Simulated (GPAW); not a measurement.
# Eigenchannels: BN in line between two Ir chains

The transmission of BN in line between two Ir chains is taken apart here into eigenchannels, independent ways through the junction (PBE in GPAW, DZP basis). They are numbered by size at each energy, so that one number can stand for different waves at different energies. Spin–orbit coupling is left out. Both spins are treated alike.

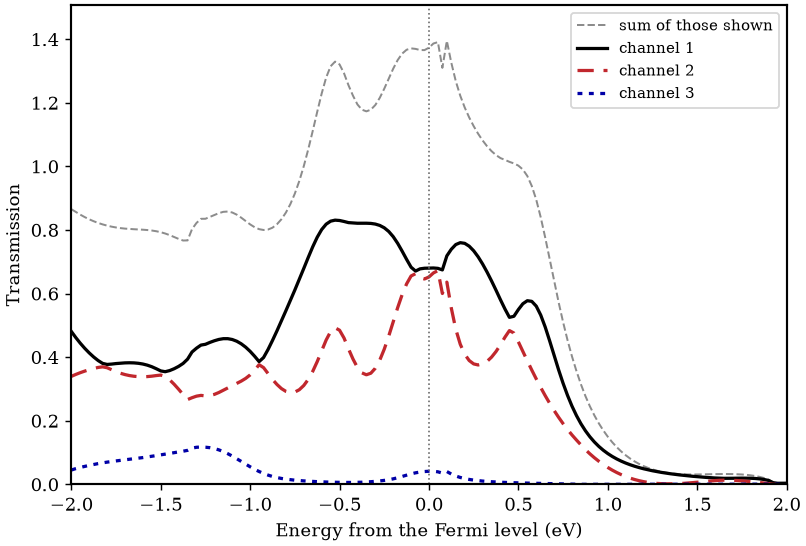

At the Fermi level channel 1, channel 2 and channel 3 pass 0.68, 0.65 and 0.04 of an electron wave for each spin. In this window channel 2 passes more than a tenth only up to 0.88 eV. The leads are straight, evenly spaced chains, which a free chain of such atoms needn't be. Between the leads the chain isn't straight: an atom stands 0.7 Å off the axis.

Unless a measurement is named, the values are calculated.

Run time: 6.7 min on 1 thread of Arm Neoverse V1, shared host (GPAW, transmission, PBE, LCAO, BIr16N, 18 atoms, k-mesh 1×1×2, basis dzp, transverse mesh 1×1).
